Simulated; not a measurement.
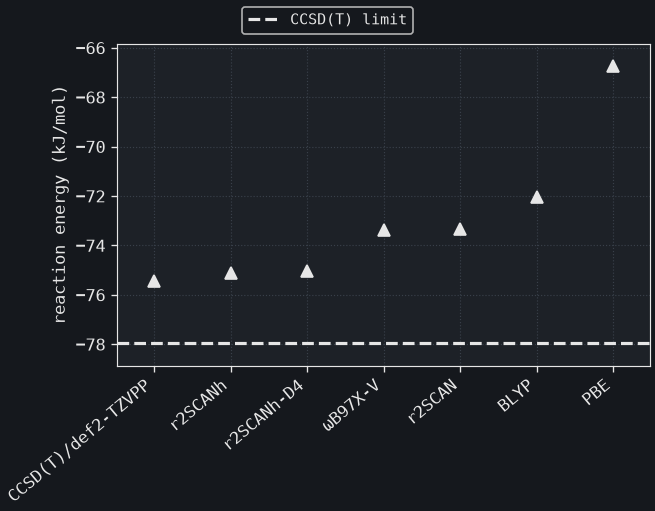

Electronic reaction energy of Ge₃SiH₁₀ ([GeH3][SiH2][GeH2][GeH3]) + Ge₂H₆O ([OH][GeH2][GeH3]) → Ge₄H₁₀ ([GeH3][GeH2][GeH2][GeH3]) + GeSiH₆O (O[SiH2][GeH3]) (SMILES in brackets) at several levels (functionals in def2-TZVPP unless a basis is named), isolated molecules at PBE0-D4 triple-zeta geometries, minima by their frequencies, no zero-point or thermal terms. The line is frozen-core CCSD(T) at the basis limit (MP2 extrapolated from triple and quadruple zeta, plus CCSD(T) less MP2 in a smaller set). No dispersion term is added to r2SCANh, r2SCAN, BLYP and PBE. The distance of CCSD(T)/def2-TZVPP to the limit includes basis error.

> Which level comes closest to the line (CCSD(T) limit), and which misses most?

Closest CCSD(T)/def2-TZVPP (−75.4 kJ/mol), against −78.0 kJ/mol; farthest PBE (−66.8 kJ/mol).

> What do zero-point energy and temperature add?

Zero-point change 0.8 kJ/mol; at 298.15 K and 1 bar the CCSD(T) limit plus thermal terms gives an enthalpy of reaction of −77.2 and a free energy of −74.9 kJ/mol (harmonic PBE0-D4 modes, ideal gas).

Known limits of this run: no scalar relativity up to krypton; outer-core shells are correlated without core-valence functions, which makes the correlated values less sure; one conformer of each flexible molecule.
